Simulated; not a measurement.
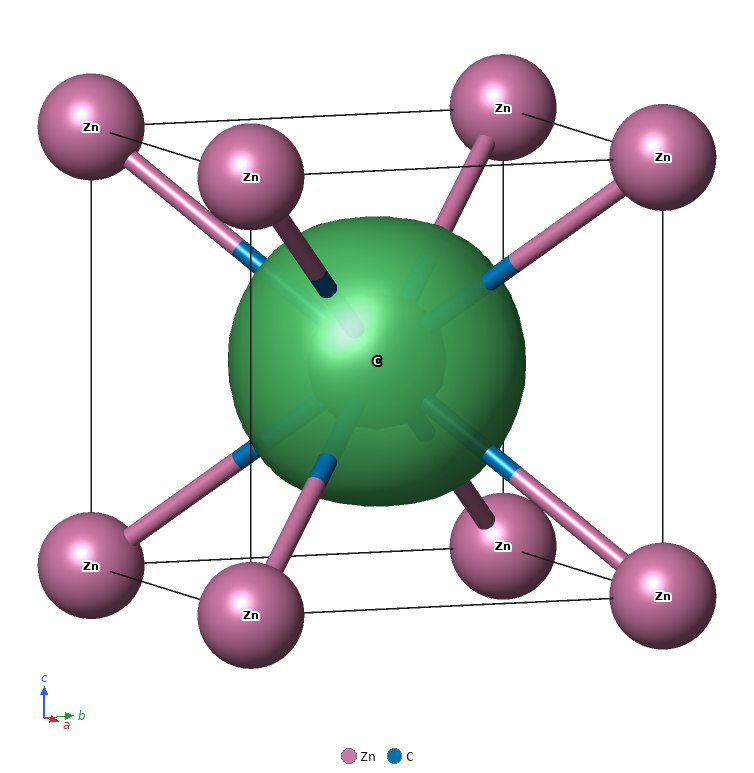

Figure 1: ZnC. Isosurface of the ELF at 0.65 (green), seen slightly off an axis. Only the valence region is drawn (cores and ρ < 0.01 e/Å³ removed). Sticks mark near contacts.

Space group Pm-3m; started from the caesium chloride_221 prototype, which need not be the ambient phase.

The calculation used DFT PBE, scalar-relativistic, plane waves, PAW.

In a PAW calculation such maps are meaningful between the atoms, not at the nuclei.

```cif
data_structure
_symmetry_space_group_name_H-M 'P 1'
_symmetry_Int_Tables_number 1
_cell_length_a 2.7554
_cell_length_b 2.7554
_cell_length_c 2.7554
_cell_angle_alpha 90.000
_cell_angle_beta 90.000
_cell_angle_gamma 90.000
_cell_volume 20.92
loop_
_atom_site_label
_atom_site_type_symbol
_atom_site_fract_x
_atom_site_fract_y
_atom_site_fract_z
_atom_site_occupancy
Zn1 Zn 0.00000 0.00000 0.00000 1
C1 C 0.50000 0.50000 0.50000 1
```

Question: Where are the electrons localised?

Answer: The surface consists of one region wrapped around C (its valence shell), counted in one cell of 2 atoms. Regions shared between cells count once.

Values along some short contacts:
Zn–C (2.39 Å): the ELF peaks at about 0.80 in the valence shell of C, 0.7 Å from its nucleus, and drops to about 0.15 between the two atoms.

The PBE cell relaxation behind this (2 atoms in its input) took 26 s on one thread of Intel Xeon Platinum 8259CL (Skylake/Cascade Lake), with a peak memory of 0.44 GiB. The command was `dft run input.yaml --threads 1 --pin off --max-ram 2560MiB --backend cpu --events-out ev --progress --plain --runs-dir out`. The host was shared, and the program was a development build.
